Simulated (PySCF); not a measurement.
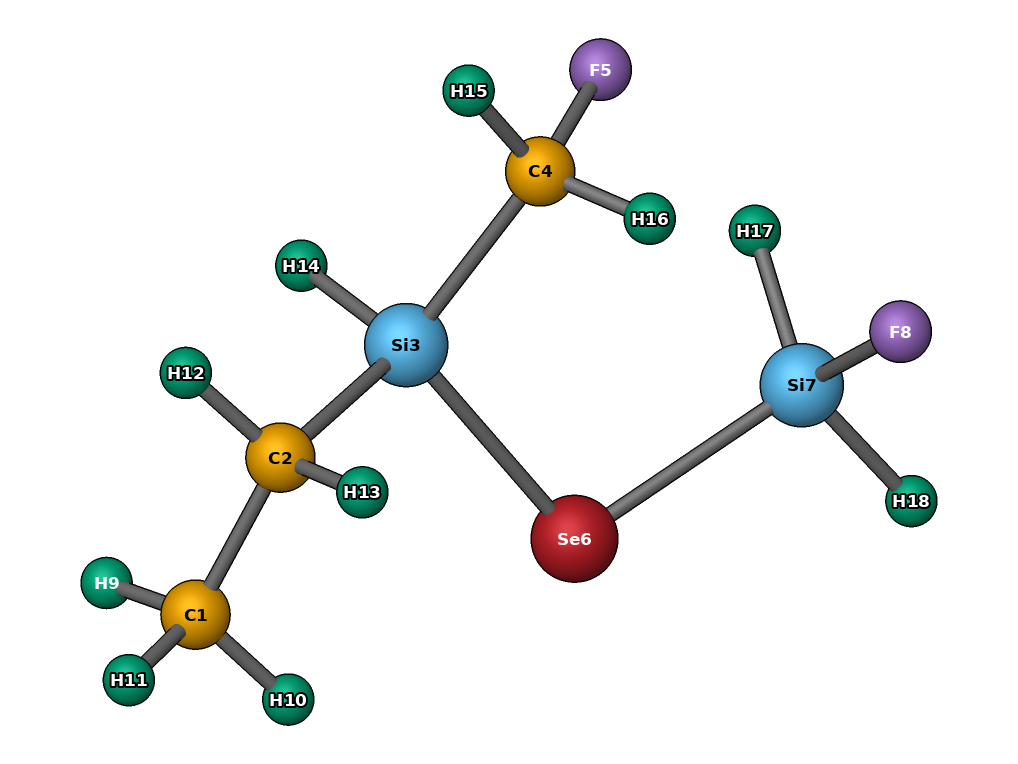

The questions are on isotropic NMR shieldings of the C atoms. Computed geometry: GFN2-xTB optimisation. No frequency run is at hand to confirm it as a minimum. Level of theory: GIAO PBE0/pcSseg-1 NMR shielding, non-relativistic, gas phase (PySCF 2.14.0).

List the isotropic NMR shieldings of the C atoms.

| atom | σ (ppm) |
| --- | --- |
| C1 | 177.2 |
| C2 | 177.8 |
| C4 | 104.4 |

The geometry is semi-empirical. Around Se, Si such bond lengths and angles can be off by a tenth of an ångström or more and by several degrees, and values that hang on the shape move with them.

Time and hardware: the PBE0/pcSseg-1 NMR shielding run behind this (18 atoms in its input) took 90 s on one thread of Arm Neoverse N1, with a peak memory of 0.97 GiB. The host was shared with other jobs, which can slow a run.
